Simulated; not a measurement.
## Electronic structure of C$_{3}$H$_{8}$Zn (SMILES C[CH2][Zn][CH3]) in real space

```yaml
atoms:
  - { symbol: C, position_ang: [-0.8984, 1.2244, 0.2870] }
  - { symbol: C, position_ang: [-0.4906, 0.0592, 1.0702] }
  - { symbol: Zn, position_ang: [0.7953, -1.0563, 0.4435] }
  - { symbol: C, position_ang: [1.2945, -1.2060, -1.0725] }
  - { symbol: H, position_ang: [-1.3367, 0.9311, -0.7267] }
  - { symbol: H, position_ang: [-1.7468, 1.8212, 0.8269] }
  - { symbol: H, position_ang: [-0.0627, 1.9571, 0.1157] }
  - { symbol: H, position_ang: [-0.0479, 0.4017, 2.0485] }
  - { symbol: H, position_ang: [-1.3314, -0.6198, 1.2693] }
  - { symbol: H, position_ang: [1.6360, -0.2105, -1.2694] }
  - { symbol: H, position_ang: [0.2814, -1.3728, -1.6339] }
  - { symbol: H, position_ang: [1.9843, -1.9844, -1.3247] }
```

Theory: SCF r2SCAN, Gaussian basis.

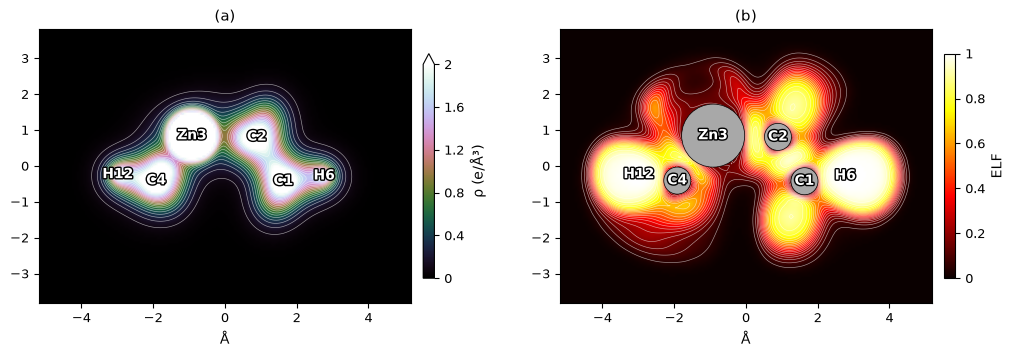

Figure 1. (a) total electron density; (b) electron localisation function on the plane of atoms Zn3, C4 and H12. Grey discs cover the atomic cores in the ELF map.

What does the map show?

Answer.
- Atoms in the plane: C, Zn and H.
- C–C (1.46 Å): the density is about 1.8 e/Å³ at the midpoint; the ELF peaks at about 0.95 between the atoms, as expected for a covalent bond.
- C–Zn (1.60 Å): ρ is about 1.4 e/Å³ halfway; the ELF peaks at about 0.75 in the valence shell of C, 0.6 Å from its nucleus, and is about 0.30 at the midpoint.
- C–H (1.07 Å): the density is about 1.9 e/Å³ at the midpoint; the ELF climbs to about 1 towards the hydrogen, as it does in any bond to H: an ordinary covalent bond to hydrogen.
- C–Zn (1.81 Å): ρ is about 0.95 e/Å³ halfway; the ELF peaks at about 0.90 in the valence shell of C, 0.6 Å from its nucleus, and is about 0.35 at the midpoint.

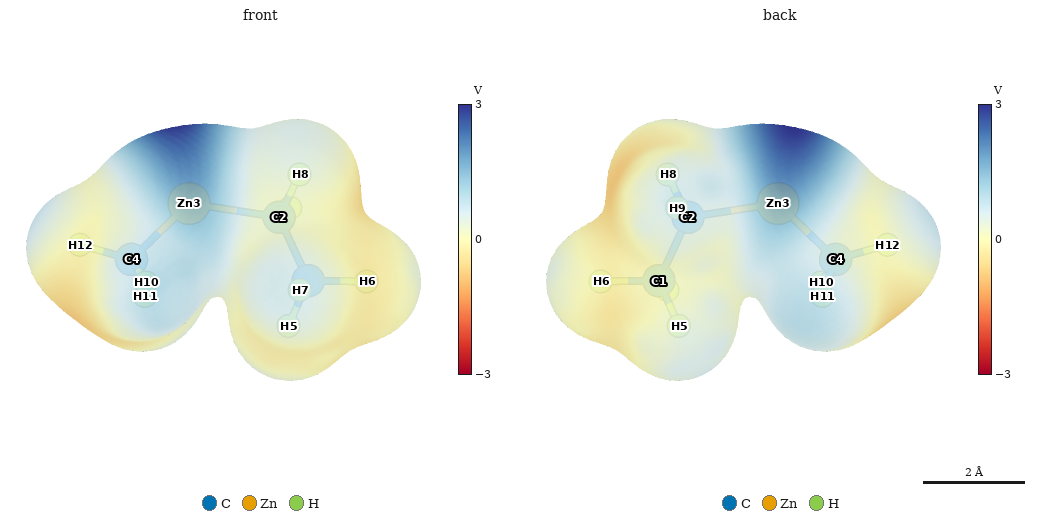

Figure 2. The electrostatic potential painted on the density surface at 0.004 e/bohr³, seen from the front and from behind; red is negative and blue positive.

Which sites attract a positive test charge, and which a negative one?

Answer. A positive charge is drawn to the negative regions and a negative charge to the positive ones. The most negative region (about −0.8 V) lies over C2 and C4, the most positive (about +2.9 V) over Zn3.

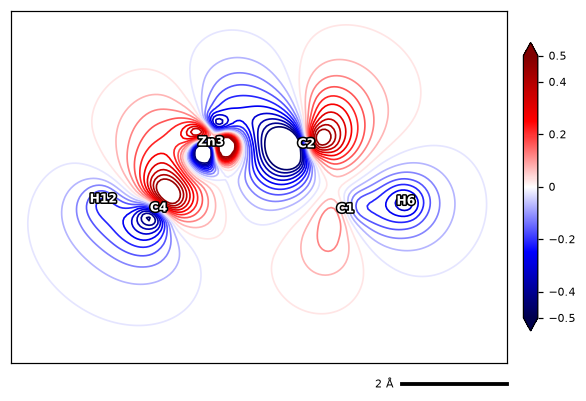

Figure 3. The HOMO on the plane of atoms Zn3, C4 and H12 (values in Å⁻³ᐟ²; the overall sign is arbitrary).

Where does this orbital lie, and at what energy?

Answer. By Hirshfeld shares it lies mainly on C2 (about 30 %), Zn3 (about 25 %) and C4 (about 15 %). Its energy is −4.79 eV.

Time and hardware: the run behind this (12 atoms in its input) took 5.7 s of wall time on one thread of Intel Xeon 6975P-C (Granite Rapids). The host was shared with other jobs. The program was a development build.
